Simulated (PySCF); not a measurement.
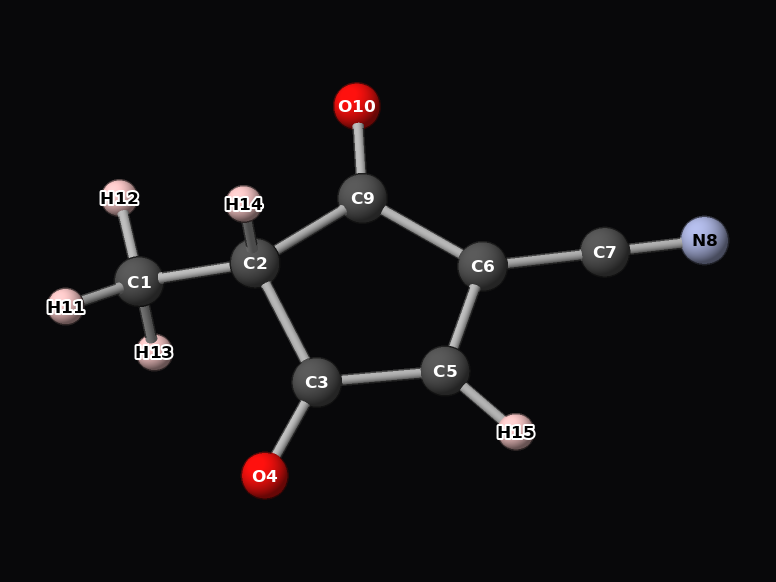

The questions are on isotropic NMR shieldings of the O atoms. Geometry: a frame of a GFN2-xTB molecular-dynamics simulation, not a minimum. Method: GIAO PBE0/pcSseg-1 NMR shielding, non-relativistic, gas phase (PySCF 2.14.0).

List the isotropic NMR shieldings of the O atoms.

```json
{"atom": "O4", "σ (ppm)": "−425.6"}
{"atom": "O10", "σ (ppm)": "−345.8"}
```

Timing: the PBE0/pcSseg-1 NMR shielding run behind this (15 atoms in its input) took 32 s (wall time) on one thread (processor not recorded).
